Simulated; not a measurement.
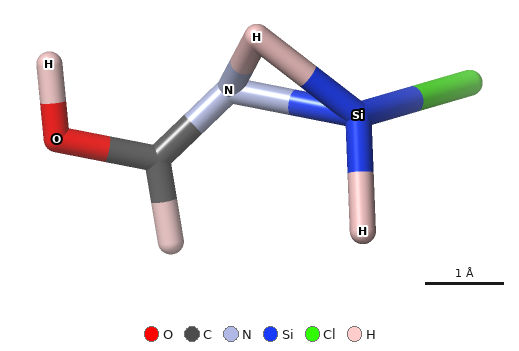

*The starting structure (stick view, seen at a tilt).*

**CH$_{4}$ClNOSi: molecular dynamics (part 1 of 4)**

The run: molecular dynamics of CH$_{4}$ClNOSi. Method and program: RKS PBE/def2-mTZVP.

It belongs to a series of runs on one base structure; here: dynamics from the highest image of the converged band.

Input file
```yaml
crystal:
  periodic: [false, false, false]
  atoms:
    - { symbol: O, position_ang: [1.649283, 0.863821, -1.381914] }
    - { symbol: C, position_ang: [0.990755, 0.069405, -0.514459] }
    - { symbol: "N", position_ang: [0.070572, 0.477618, 0.298465] }
    - { symbol: Si, position_ang: [-1.439478, -0.525206, 0.663783] }
    - { symbol: Cl, position_ang: [-1.585804, -0.798969, 2.743106] }
    - { symbol: H, position_ang: [1.333733, 1.78379, -1.238894] }
    - { symbol: H, position_ang: [1.315926, -0.977748, -0.598782] }
    - { symbol: H, position_ang: [-1.093539, 0.9656, -0.078734] }
    - { symbol: H, position_ang: [-1.152949, -1.90451, 0.090429] }
basis:
  gaussian: { orbitals: def2-mTZVP }
hamiltonian:
  xc: pbe
md:
  timestep: 0.5
  n_steps: 200
  ensemble: nve
  temperature: 100.0
  initial_velocities: maxwell_boltzmann
  seed: 9463
```

Launched with:
```bash
dft run input.yaml --threads 2 --pin off --max-ram 3072MiB --backend cpu --events-out ev --progress --plain --runs-dir out
```

The program's output
```
Engine: dft, x86_64-unknown-linux-gnu
Functional definition: PBE
  parameter kappa = 0.804
  parameter beta = 0.06672455060314922
  exchange = pbe_x(kappa = kappa, mu = beta*pi^2/3)
  correlation = pbe_c(beta = beta)
1093 factors; their error is unknown
mean field evaluation 1: about -25013.9633 eV, gradient 7.5e1 eV
mean field evaluation 2: about -24909.8574 eV, gradient 1.9e2 eV
mean field evaluation 4: about -25022.2724 eV, gradient 3.2e1 eV
mean field evaluation 8: about -25025.8218 eV, gradient 5.5e-1 eV
mean field evaluation 16: about -25025.8006 eV, gradient 1.1e-3 eV
mean field -25025.80064802 eV, -919.6812107178 hartree, gradient 3.3e-5 eV, S^2 0.000000; 0 other end points of the search recorded, 0 dependent functions left out
the calculation of the forces begins
reference -25025.80068739 eV, -919.6812121646 hartree; 28, 28 occupied and 90, 90 virtual orbitals, 1093 factors
md step     0: t =     0.00 fs  T =   100.0 K  F+E_penalty+E_count = -25025.80064802 eV  E_kin = 0.090482 eV  conserved = -25025.71016602 eV  (32 SCF iters)
these checks for a lower state are left out or cut short: starts, cluster_reference, orbital_swaps, neighbouring_geometries, increment
1093 factors; their error is unknown
mean field -25025.79912852 eV, -919.6811548771 hartree, gradient 1.7e-5 eV, S^2 0.000000; 0 other end points of the search recorded, 0 dependent functions left out
the calculation of the forces begins
reference -25025.79916785 eV, -919.6811563226 hartree; 28, 28 occupied and 90, 90 virtual orbitals, 1093 factors
md step     1: t =     0.50 fs  T =    98.3 K  F+E_penalty+E_count = -25025.79912852 eV  E_kin = 0.088975 eV  conserved = -25025.71015349 eV  (35 SCF iters)
[... from here on the SCF iterations and repeated set-up lines of each step are left out, up to the last step ...]
md step     2: t =     1.00 fs  T =    93.6 K  F+E_penalty+E_count = -25025.79481982 eV  E_kin = 0.084708 eV  conserved = -25025.71011210 eV  (35 SCF iters)
md step     3: t =     1.50 fs  T =    86.6 K  F+E_penalty+E_count = -25025.78838586 eV  E_kin = 0.078334 eV  conserved = -25025.71005185 eV  (35 SCF iters)
md step     4: t =     2.00 fs  T =    78.2 K  F+E_penalty+E_count = -25025.78078435 eV  E_kin = 0.070797 eV  conserved = -25025.70998758 eV  (35 SCF iters)
md step     5: t =     2.50 fs  T =    69.7 K  F+E_penalty+E_count = -25025.77303502 eV  E_kin = 0.063101 eV  conserved = -25025.70993385 eV  (35 SCF iters)
md step     6: t =     3.00 fs  T =    62.0 K  F+E_penalty+E_count = -25025.76599356 eV  E_kin = 0.056094 eV  conserved = -25025.70989956 eV  (35 SCF iters)
md step     7: t =     3.50 fs  T =    55.6 K  F+E_penalty+E_count = -25025.76021250 eV  E_kin = 0.050327 eV  conserved = -25025.70988520 eV  (35 SCF iters)
md step     8: t =     4.00 fs  T =    50.9 K  F+E_penalty+E_count = -25025.75593189 eV  E_kin = 0.046048 eV  conserved = -25025.70988386 eV  (35 SCF iters)
md step     9: t =     4.50 fs  T =    47.9 K  F+E_penalty+E_count = -25025.75318390 eV  E_kin = 0.043298 eV  conserved = -25025.70988552 eV  (33 SCF iters)
md step    10: t =     5.00 fs  T =    46.5 K  F+E_penalty+E_count = -25025.75194743 eV  E_kin = 0.042065 eV  conserved = -25025.70988195 eV  (34 SCF iters)
md step    11: t =     5.50 fs  T =    46.9 K  F+E_penalty+E_count = -25025.75227697 eV  E_kin = 0.042407 eV  conserved = -25025.70986999 eV  (35 SCF iters)
md step    12: t =     6.00 fs  T =    49.2 K  F+E_penalty+E_count = -25025.75435490 eV  E_kin = 0.044503 eV  conserved = -25025.70985187 eV  (35 SCF iters)
md step    13: t =     6.50 fs  T =    53.7 K  F+E_penalty+E_count = -25025.75846016 eV  E_kin = 0.048627 eV  conserved = -25025.70983318 eV  (35 SCF iters)
md step    14: t =     7.00 fs  T =    60.9 K  F+E_penalty+E_count = -25025.76488378 eV  E_kin = 0.055064 eV  conserved = -25025.70981962 eV  (35 SCF iters)
md step    15: t =     7.50 fs  T =    70.8 K  F+E_penalty+E_count = -25025.77383959 eV  E_kin = 0.064025 eV  conserved = -25025.70981445 eV  (34 SCF iters)
md step    16: t =     8.00 fs  T =    83.5 K  F+E_penalty+E_count = -25025.78541208 eV  E_kin = 0.075595 eV  conserved = -25025.70981723 eV  (34 SCF iters)
md step    17: t =     8.50 fs  T =    99.2 K  F+E_penalty+E_count = -25025.79956256 eV  E_kin = 0.089738 eV  conserved = -25025.70982410 eV  (34 SCF iters)
md step    18: t =     9.00 fs  T =   117.5 K  F+E_penalty+E_count = -25025.81619048 eV  E_kin = 0.106361 eV  conserved = -25025.70982911 eV  (33 SCF iters)
md step    19: t =     9.50 fs  T =   138.6 K  F+E_penalty+E_count = -25025.83522864 eV  E_kin = 0.125402 eV  conserved = -25025.70982657 eV  (34 SCF iters)
md step    20: t =    10.00 fs  T =   162.4 K  F+E_penalty+E_count = -25025.85674066 eV  E_kin = 0.146928 eV  conserved = -25025.70981259 eV  (34 SCF iters)
md step    21: t =    10.50 fs  T =   189.2 K  F+E_penalty+E_count = -25025.88099043 eV  E_kin = 0.171203 eV  conserved = -25025.70978750 eV  (34 SCF iters)
md step    22: t =    11.00 fs  T =   219.6 K  F+E_penalty+E_count = -25025.90845202 eV  E_kin = 0.198695 eV  conserved = -25025.70975712 eV  (34 SCF iters)
md step    23: t =    11.50 fs  T =   254.2 K  F+E_penalty+E_count = -25025.93973638 eV  E_kin = 0.230003 eV  conserved = -25025.70973330 eV  (34 SCF iters)
md step    24: t =    12.00 fs  T =   293.6 K  F+E_penalty+E_count = -25025.97542581 eV  E_kin = 0.265693 eV  conserved = -25025.70973281 eV  (34 SCF iters)
md step    25: t =    12.50 fs  T =   338.3 K  F+E_penalty+E_count = -25026.01584164 eV  E_kin = 0.306072 eV  conserved = -25025.70976996 eV  (34 SCF iters)
md step    26: t =    13.00 fs  T =   387.9 K  F+E_penalty+E_count = -25026.06084313 eV  E_kin = 0.350998 eV  conserved = -25025.70984534 eV  (34 SCF iters)
md step    27: t =    13.50 fs  T =   442.0 K  F+E_penalty+E_count = -25026.10982087 eV  E_kin = 0.399888 eV  conserved = -25025.70993311 eV  (34 SCF iters)
md step    28: t =    14.00 fs  T =   499.6 K  F+E_penalty+E_count = -25026.16205007 eV  E_kin = 0.452069 eV  conserved = -25025.70998121 eV  (34 SCF iters)
md step    29: t =    14.50 fs  T =   560.8 K  F+E_penalty+E_count = -25026.21737401 eV  E_kin = 0.507431 eV  conserved = -25025.70994344 eV  (34 SCF iters)
md step    30: t =    15.00 fs  T =   626.6 K  F+E_penalty+E_count = -25026.27675900 eV  E_kin = 0.566920 eV  conserved = -25025.70983875 eV  (34 SCF iters)
md step    31: t =    15.50 fs  T =   698.6 K  F+E_penalty+E_count = -25026.34192098 eV  E_kin = 0.632129 eV  conserved = -25025.70979164 eV  (34 SCF iters)
md step    32: t =    16.00 fs  T =   777.6 K  F+E_penalty+E_count = -25026.41357337 eV  E_kin = 0.703599 eV  conserved = -25025.70997453 eV  (34 SCF iters)
md step    33: t =    16.50 fs  T =   860.6 K  F+E_penalty+E_count = -25026.48916113 eV  E_kin = 0.778702 eV  conserved = -25025.71045950 eV  (34 SCF iters)
md step    34: t =    17.00 fs  T =   940.5 K  F+E_penalty+E_count = -25026.56207488 eV  E_kin = 0.850958 eV  conserved = -25025.71111724 eV  (34 SCF iters)
md step    35: t =    17.50 fs  T =  1007.8 K  F+E_penalty+E_count = -25026.62360339 eV  E_kin = 0.911914 eV  conserved = -25025.71168897 eV  (35 SCF iters)
md step    36: t =    18.00 fs  T =  1055.0 K  F+E_penalty+E_count = -25026.66656728 eV  E_kin = 0.954599 eV  conserved = -25025.71196832 eV  (35 SCF iters)
md step    37: t =    18.50 fs  T =  1079.0 K  F+E_penalty+E_count = -25026.68816953 eV  E_kin = 0.976257 eV  conserved = -25025.71191220 eV  (35 SCF iters)
md step    38: t =    19.00 fs  T =  1081.9 K  F+E_penalty+E_count = -25026.69054604 eV  E_kin = 0.978934 eV  conserved = -25025.71161202 eV  (33 SCF iters)
md step    39: t =    19.50 fs  T =  1070.0 K  F+E_penalty+E_count = -25026.67936395 eV  E_kin = 0.968154 eV  conserved = -25025.71120946 eV  (34 SCF iters)
md step    40: t =    20.00 fs  T =  1050.9 K  F+E_penalty+E_count = -25026.66168337 eV  E_kin = 0.950858 eV  conserved = -25025.71082536 eV  (34 SCF iters)
md step    41: t =    20.50 fs  T =  1031.8 K  F+E_penalty+E_count = -25026.64411617 eV  E_kin = 0.933586 eV  conserved = -25025.71053009 eV  (34 SCF iters)
md step    42: t =    21.00 fs  T =  1018.3 K  F+E_penalty+E_count = -25026.63172049 eV  E_kin = 0.921370 eV  conserved = -25025.71035060 eV  (34 SCF iters)
md step    43: t =    21.50 fs  T =  1013.8 K  F+E_penalty+E_count = -25026.62755552 eV  E_kin = 0.917267 eV  conserved = -25025.71028896 eV  (33 SCF iters)
md step    44: t =    22.00 fs  T =  1019.3 K  F+E_penalty+E_count = -25026.63262692 eV  E_kin = 0.922288 eV  conserved = -25025.71033886 eV  (34 SCF iters)
md step    45: t =    22.50 fs  T =  1033.9 K  F+E_penalty+E_count = -25026.64597894 eV  E_kin = 0.935485 eV  conserved = -25025.71049405 eV  (34 SCF iters)
md step    46: t =    23.00 fs  T =  1054.4 K  F+E_penalty+E_count = -25026.66481486 eV  E_kin = 0.954071 eV  conserved = -25025.71074396 eV  (33 SCF iters)
md step    47: t =    23.50 fs  T =  1076.1 K  F+E_penalty+E_count = -25026.68470789 eV  E_kin = 0.973650 eV  conserved = -25025.71105810 eV  (34 SCF iters)
md step    48: t =    24.00 fs  T =  1092.8 K  F+E_penalty+E_count = -25026.70013730 eV  E_kin = 0.988773 eV  conserved = -25025.71136385 eV  (34 SCF iters)
md step    49: t =    24.50 fs  T =  1098.7 K  F+E_penalty+E_count = -25026.70566667 eV  E_kin = 0.994132 eV  conserved = -25025.71153498 eV  (34 SCF iters)
md step    50: t =    25.00 fs  T =  1090.2 K  F+E_penalty+E_count = -25026.69788450 eV  E_kin = 0.986459 eV  conserved = -25025.71142511 eV  (34 SCF iters)
md step    51: t =    25.50 fs  T =  1068.3 K  F+E_penalty+E_count = -25026.67756126 eV  E_kin = 0.966591 eV  conserved = -25025.71097042 eV  (34 SCF iters)
md step    52: t =    26.00 fs  T =  1039.1 K  F+E_penalty+E_count = -25026.65052672 eV  E_kin = 0.940214 eV  conserved = -25025.71031251 eV  (34 SCF iters)
md step    53: t =    26.50 fs  T =  1012.1 K  F+E_penalty+E_count = -25026.62558475 eV  E_kin = 0.915784 eV  conserved = -25025.70980068 eV  (32 SCF iters)
md step    54: t =    27.00 fs  T =   994.5 K  F+E_penalty+E_count = -25026.60958761 eV  E_kin = 0.899822 eV  conserved = -25025.70976522 eV  (33 SCF iters)
md step    55: t =    27.50 fs  T =   986.5 K  F+E_penalty+E_count = -25026.60286601 eV  E_kin = 0.892639 eV  conserved = -25025.71022688 eV  (34 SCF iters)
md step    56: t =    28.00 fs  T =   981.5 K  F+E_penalty+E_count = -25026.59894207 eV  E_kin = 0.888070 eV  conserved = -25025.71087195 eV  (34 SCF iters)
md step    57: t =    28.50 fs  T =   969.9 K  F+E_penalty+E_count = -25026.58887638 eV  E_kin = 0.877554 eV  conserved = -25025.71132252 eV  (34 SCF iters)
md step    58: t =    29.00 fs  T =   945.2 K  F+E_penalty+E_count = -25026.56659089 eV  E_kin = 0.855193 eV  conserved = -25025.71139765 eV  (33 SCF iters)
md step    59: t =    29.50 fs  T =   906.7 K  F+E_penalty+E_count = -25026.53150813 eV  E_kin = 0.820358 eV  conserved = -25025.71115033 eV  (34 SCF iters)
md step    60: t =    30.00 fs  T =   858.9 K  F+E_penalty+E_count = -25026.48785347 eV  E_kin = 0.777109 eV  conserved = -25025.71074480 eV  (34 SCF iters)
md step    61: t =    30.50 fs  T =   808.9 K  F+E_penalty+E_count = -25026.44224891 eV  E_kin = 0.731912 eV  conserved = -25025.71033671 eV  (34 SCF iters)
md step    62: t =    31.00 fs  T =   764.0 K  F+E_penalty+E_count = -25026.40132364 eV  E_kin = 0.691297 eV  conserved = -25025.71002691 eV  (34 SCF iters)
md step    63: t =    31.50 fs  T =   729.7 K  F+E_penalty+E_count = -25026.37009592 eV  E_kin = 0.660230 eV  conserved = -25025.70986618 eV  (33 SCF iters)
md step    64: t =    32.00 fs  T =   708.7 K  F+E_penalty+E_count = -25026.35111622 eV  E_kin = 0.641239 eV  conserved = -25025.70987679 eV  (34 SCF iters)
md step    65: t =    32.50 fs  T =   700.7 K  F+E_penalty+E_count = -25026.34408058 eV  E_kin = 0.634011 eV  conserved = -25025.71006918 eV  (34 SCF iters)
md step    66: t =    33.00 fs  T =   702.1 K  F+E_penalty+E_count = -25026.34568389 eV  E_kin = 0.635241 eV  conserved = -25025.71044286 eV  (34 SCF iters)
md step    67: t =    33.50 fs  T =   706.0 K  F+E_penalty+E_count = -25026.34972445 eV  E_kin = 0.638761 eV  conserved = -25025.71096381 eV  (34 SCF iters)
md step    68: t =    34.00 fs  T =   703.2 K  F+E_penalty+E_count = -25026.34779271 eV  E_kin = 0.636267 eV  conserved = -25025.71152546 eV  (34 SCF iters)
md step    69: t =    34.50 fs  T =   684.3 K  F+E_penalty+E_count = -25026.33110580 eV  E_kin = 0.619189 eV  conserved = -25025.71191657 eV  (34 SCF iters)
md step    70: t =    35.00 fs  T =   643.2 K  F+E_penalty+E_count = -25026.29386865 eV  E_kin = 0.582012 eV  conserved = -25025.71185685 eV  (34 SCF iters)
md step    71: t =    35.50 fs  T =   581.6 K  F+E_penalty+E_count = -25026.23744424 eV  E_kin = 0.526271 eV  conserved = -25025.71117352 eV  (34 SCF iters)
md step    72: t =    36.00 fs  T =   511.2 K  F+E_penalty+E_count = -25026.17261120 eV  E_kin = 0.462545 eV  conserved = -25025.71006621 eV  (34 SCF iters)
md step    73: t =    36.50 fs  T =   449.9 K  F+E_penalty+E_count = -25026.11621176 eV  E_kin = 0.407052 eV  conserved = -25025.70915933 eV  (34 SCF iters)
md step    74: t =    37.00 fs  T =   412.0 K  F+E_penalty+E_count = -25026.08185703 eV  E_kin = 0.372798 eV  conserved = -25025.70905895 eV  (34 SCF iters)
md step    75: t =    37.50 fs  T =   399.4 K  F+E_penalty+E_count = -25026.07117453 eV  E_kin = 0.361410 eV  conserved = -25025.70976409 eV  (34 SCF iters)
md step    76: t =    38.00 fs  T =   401.2 K  F+E_penalty+E_count = -25026.07373336 eV  E_kin = 0.363056 eV  conserved = -25025.71067707 eV  (34 SCF iters)
md step    77: t =    38.50 fs  T =   402.7 K  F+E_penalty+E_count = -25026.07556867 eV  E_kin = 0.364374 eV  conserved = -25025.71119514 eV  (34 SCF iters)
md step    78: t =    39.00 fs  T =   394.6 K  F+E_penalty+E_count = -25026.06817749 eV  E_kin = 0.357040 eV  conserved = -25025.71113712 eV  (33 SCF iters)
md step    79: t =    39.50 fs  T =   376.9 K  F+E_penalty+E_count = -25026.05167380 eV  E_kin = 0.340993 eV  conserved = -25025.71068125 eV  (34 SCF iters)
md step    80: t =    40.00 fs  T =   356.3 K  F+E_penalty+E_count = -25026.03250773 eV  E_kin = 0.322403 eV  conserved = -25025.71010511 eV  (34 SCF iters)
md step    81: t =    40.50 fs  T =   342.3 K  F+E_penalty+E_count = -25026.01935744 eV  E_kin = 0.309740 eV  conserved = -25025.70961751 eV  (34 SCF iters)
md step    82: t =    41.00 fs  T =   343.1 K  F+E_penalty+E_count = -25026.01980497 eV  E_kin = 0.310479 eV  conserved = -25025.70932599 eV  (34 SCF iters)
md step    83: t =    41.50 fs  T =   363.8 K  F+E_penalty+E_count = -25026.03848161 eV  E_kin = 0.329214 eV  conserved = -25025.70926766 eV  (34 SCF iters)
md step    84: t =    42.00 fs  T =   405.5 K  F+E_penalty+E_count = -25026.07634123 eV  E_kin = 0.366897 eV  conserved = -25025.70944376 eV  (34 SCF iters)
md step    85: t =    42.50 fs  T =   465.0 K  F+E_penalty+E_count = -25026.13058536 eV  E_kin = 0.420753 eV  conserved = -25025.70983224 eV  (34 SCF iters)
md step    86: t =    43.00 fs  T =   535.7 K  F+E_penalty+E_count = -25026.19505141 eV  E_kin = 0.484677 eV  conserved = -25025.71037413 eV  (34 SCF iters)
md step    87: t =    43.50 fs  T =   608.2 K  F+E_penalty+E_count = -25026.26125151 eV  E_kin = 0.550310 eV  conserved = -25025.71094163 eV  (34 SCF iters)
md step    88: t =    44.00 fs  T =   673.2 K  F+E_penalty+E_count = -25026.32047713 eV  E_kin = 0.609156 eV  conserved = -25025.71132073 eV  (34 SCF iters)
md step    89: t =    44.50 fs  T =   724.8 K  F+E_penalty+E_count = -25026.36710565 eV  E_kin = 0.655836 eV  conserved = -25025.71127014 eV  (34 SCF iters)
md step    90: t =    45.00 fs  T =   764.1 K  F+E_penalty+E_count = -25026.40207442 eV  E_kin = 0.691367 eV  conserved = -25025.71070764 eV  (33 SCF iters)
md step    91: t =    45.50 fs  T =   800.0 K  F+E_penalty+E_count = -25026.43377123 eV  E_kin = 0.723845 eV  conserved = -25025.70992579 eV  (34 SCF iters)
md step    92: t =    46.00 fs  T =   844.4 K  F+E_penalty+E_count = -25026.47351993 eV  E_kin = 0.763990 eV  conserved = -25025.70953007 eV  (34 SCF iters)
md step    93: t =    46.50 fs  T =   902.9 K  F+E_penalty+E_count = -25026.52695242 eV  E_kin = 0.817006 eV  conserved = -25025.70994673 eV  (33 SCF iters)
md step    94: t =    47.00 fs  T =   969.5 K  F+E_penalty+E_count = -25026.58818435 eV  E_kin = 0.877209 eV  conserved = -25025.71097535 eV  (33 SCF iters)
md step    95: t =    47.50 fs  T =  1028.7 K  F+E_penalty+E_count = -25026.64272488 eV  E_kin = 0.930749 eV  conserved = -25025.71197588 eV  (33 SCF iters)
md step    96: t =    48.00 fs  T =  1065.5 K  F+E_penalty+E_count = -25026.67652343 eV  E_kin = 0.964077 eV  conserved = -25025.71244669 eV  (33 SCF iters)
md step    97: t =    48.50 fs  T =  1073.1 K  F+E_penalty+E_count = -25026.68324003 eV  E_kin = 0.970923 eV  conserved = -25025.71231697 eV  (34 SCF iters)
md step    98: t =    49.00 fs  T =  1054.0 K  F+E_penalty+E_count = -25026.66546488 eV  E_kin = 0.953654 eV  conserved = -25025.71181132 eV  (33 SCF iters)
md step    99: t =    49.50 fs  T =  1017.1 K  F+E_penalty+E_count = -25026.63152771 eV  E_kin = 0.920325 eV  conserved = -25025.71120318 eV  (33 SCF iters)
md step   100: t =    50.00 fs  T =   973.4 K  F+E_penalty+E_count = -25026.59139054 eV  E_kin = 0.880711 eV  conserved = -25025.71067909 eV  (33 SCF iters)
md step   101: t =    50.50 fs  T =   932.1 K  F+E_penalty+E_count = -25026.55370955 eV  E_kin = 0.843385 eV  conserved = -25025.71032437 eV  (33 SCF iters)
md step   102: t =    51.00 fs  T =   899.9 K  F+E_penalty+E_count = -25026.52440578 eV  E_kin = 0.814248 eV  conserved = -25025.71015772 eV  (33 SCF iters)
md step   103: t =    51.50 fs  T =   879.9 K  F+E_penalty+E_count = -25026.50628502 eV  E_kin = 0.796117 eV  conserved = -25025.71016802 eV  (33 SCF iters)
md step   104: t =    52.00 fs  T =   871.8 K  F+E_penalty+E_count = -25026.49916526 eV  E_kin = 0.788828 eV  conserved = -25025.71033681 eV  (32 SCF iters)
md step   105: t =    52.50 fs  T =   872.6 K  F+E_penalty+E_count = -25026.50017023 eV  E_kin = 0.789526 eV  conserved = -25025.71064377 eV  (33 SCF iters)
md step   106: t =    53.00 fs  T =   876.5 K  F+E_penalty+E_count = -25026.50409760 eV  E_kin = 0.793039 eV  conserved = -25025.71105813 eV  (34 SCF iters)
```

Time and hardware: the PBE/def2-mTZVP dynamics run behind this (9 atoms in its input) took 3.4 min on 2 threads of Intel Xeon 6975P-C (Granite Rapids), with a peak memory of 0.16 GiB. The host was shared, so the time is rough. The program was a development build.
